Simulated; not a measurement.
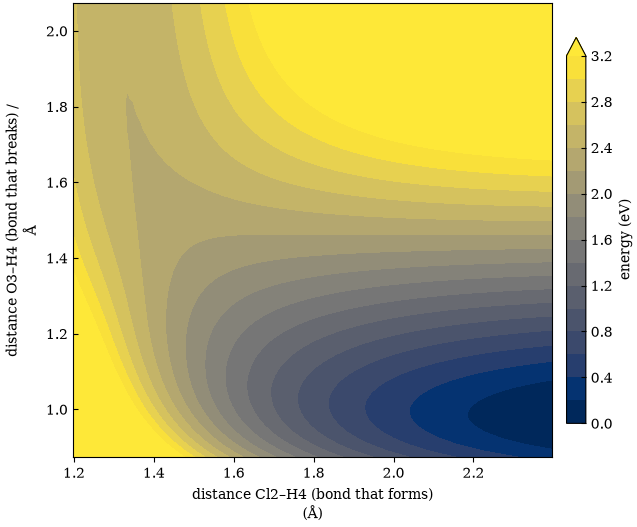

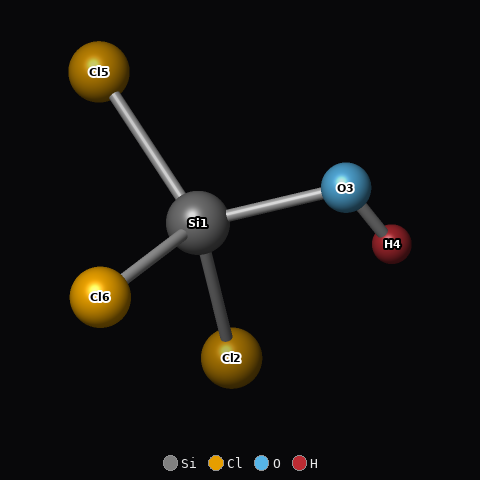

Energy landscape of the reacting system Cl3HOSi (fragments Cl₃HOSi where the first distance is long, Cl₂OSi + ClH where the second is long). 
- Coordinates scanned: (1) distance Cl2–H4 (bond that forms); (2) distance O3–H4 (bond that breaks).
- Relaxed at each point: all other coordinates.
- The scan uses an 8 × 8 grid.
- Points are written as (first, second).
- All energies are given in eV relative to the lowest grid point.
- The reference is spin-restricted, so regions where a bond is pulled apart into radicals lie too high.
- All numbers below come from an electronic-structure code, RKS B3LYP-D4/def2-SVP.

The picture shows filled contours, one colour for all values above the top of the scale. Between grid points the surface is interpolated. The second picture is the structure at the lowest point.

### What does the map say about the system?

The lowest grid point is at (2.397 Å, 0.978 Å). It lies at the edge of the scanned range, so the true minimum may lie outside. Some other grid points that lie below all their computed neighbours, which need not make them true minima: (1.302 Å, 1.863 Å) (2.41 eV higher). The highest grid point, (1.197 Å, 0.873 Å), lies 7.00 eV above the lowest.

The values on the grid:

| second ↓, first → | 1.197 | 1.302 | 1.448 | 1.613 | 1.793 | 1.985 | 2.187 | 2.397 |
| --- | --- | --- | --- | --- | --- | --- | --- | --- |
| 2.073 | 2.63 | 2.41 | 2.61 | 3.12 | 3.70 | 4.19 | 4.54 | 4.76 |
| 1.863 | 2.67 | 2.41 | 2.53 | 2.92 | 3.33 | 3.67 | 3.91 | 4.06 |
| 1.661 | 2.77 | 2.44 | 2.42 | 2.61 | 2.83 | 3.01 | 3.14 | 3.21 |
| 1.469 | 2.99 | 2.54 | 2.28 | 2.22 | 2.22 | 2.23 | 2.24 | 2.24 |
| 1.289 | 3.44 | 2.75 | 2.15 | 1.80 | 1.58 | 1.42 | 1.31 | 1.23 |
| 1.124 | 4.26 | 3.14 | 2.16 | 1.50 | 1.05 | 0.74 | 0.53 | 0.39 |
| 0.978 | 5.46 | 3.94 | 2.56 | 1.60 | 0.95 | 0.50 | 0.20 | 0.00 |
| 0.873 | 7.00 | 5.15 | 3.46 | 2.26 | 1.46 | 0.92 | 0.56 | 0.32 |

Time for the 64 points that were run: 17 min on 1 thread of Arm Neoverse V2, on a shared host.
